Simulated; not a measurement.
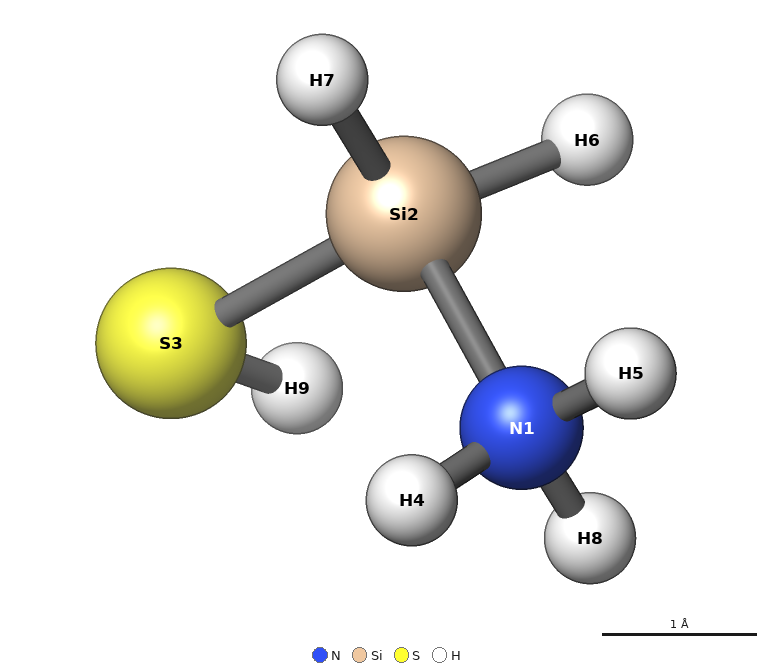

Orthographic view with a scale bar. State: charge +1, singlet. The computed structure is the end point of a PBE0-D4/def2-TZVP optimisation. No frequency run is at hand to confirm it as a minimum.

Write Cartesian coordinates in Å in the frame of the picture: x to the right, y up, z towards the viewer, origin at the mean of the atomic positions.

```xyz
9
H6NSSi
N    0.55  -0.61   0.85
Si  -0.22   0.78  -0.21
S   -1.73  -0.06  -1.37
H   -0.17  -1.08   1.41
H    1.26  -0.26   1.50
H    0.98   1.26  -0.93
H   -0.75   1.65   0.85
H    0.99  -1.33   0.28
H   -0.91  -0.35  -2.40
```

Run time: the PBE0-D4/def2-TZVP run behind this (9 atoms in its input) needed 21 s (wall time) on 2 threads of Arm Neoverse V1. The host was shared, and the program was a development build.
